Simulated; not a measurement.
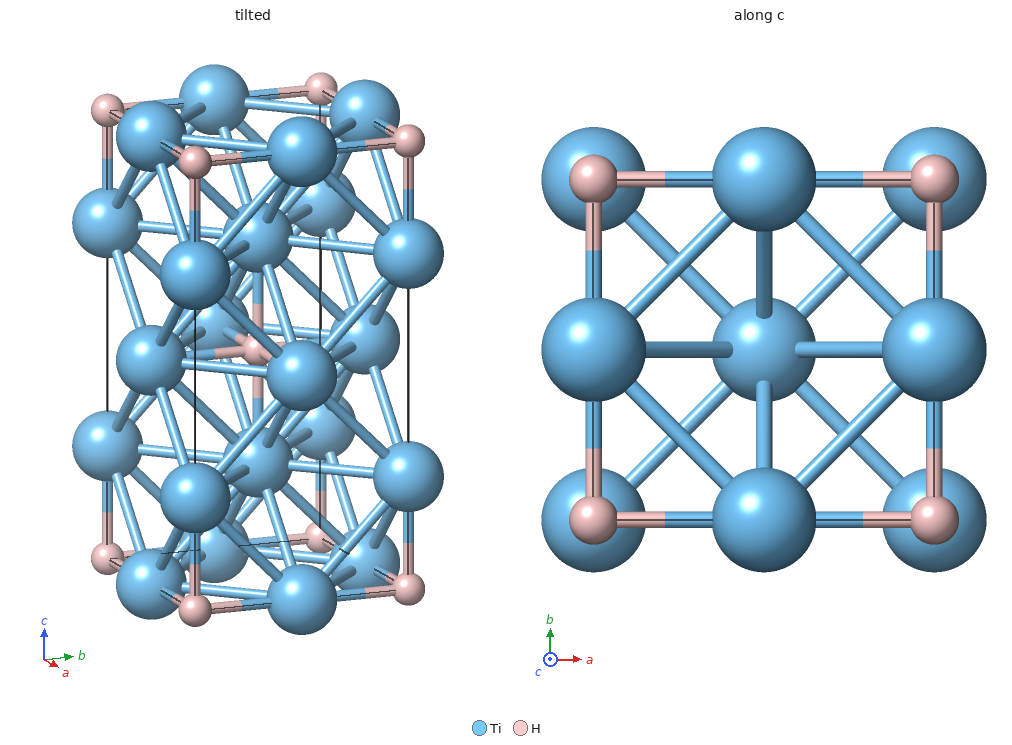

Ball-and-stick drawing of the structure, looking slightly off an axis and along the c axis. The frame is the conventional unit cell; atoms at its boundary are shown with their periodic copies.

Ti4H, space group I4/mmm (No. 139), a = 4.138 Å, b = 4.138 Å, c = 8.286 Å, α = 90.00°, β = 90.00°, γ = 90.00°. Provenance: a structure type filled with these elements by a generator (whether the compound takes this form wasn't checked). Earlier steps of the study may have refined or changed the cell and positions. The program was used for an electronic-structure calculation on it.

This one geometry was computed with an electronic-structure code (DFT, plane waves, PAW) at three levels of theory: r2SCAN, LDA and PBE.

Which level gives the highest pressure at this volume, and what does that say about its equilibrium volume?

Answer. Highest: PBE (0.0 GPa), which points to the largest equilibrium volume. Lowest, with the smallest volume: LDA (-8.6 GPa). Levels within 0.5 GPa of each other can't be told apart.

How does the band gap change with the level of theory?

Answer. All levels give a metal.

Collect the results in a table.

Answer.
| level | cutoff (eV) | k-mesh of the run's cell | gap (eV) | pressure (GPa) |
| --- | --- | --- | --- | --- |
| r2SCAN | 500 | 12×12×12 | metal | -0.6 |
| LDA | 420 | 12×12×12 | metal | -8.6 |
| PBE | 420 | 12×12×12 | metal | 0.0 |

Gaps are taken on the k-mesh, the band path or extra points of each run.

Wall-clock times with 5 atoms in the input: LDA single point, 90 s; PBE single point, 2 min; r2SCAN single point, 2.8 min. They ran on one thread of Intel Xeon at 2.7 GHz. Launch command: `dft run input.yaml --threads 1 --pin off --max-ram 2560MiB --backend cpu --events-out ev --progress --plain --runs-dir out`. This isn't a like-for-like benchmark. The hosts were shared, and the program was a development build.
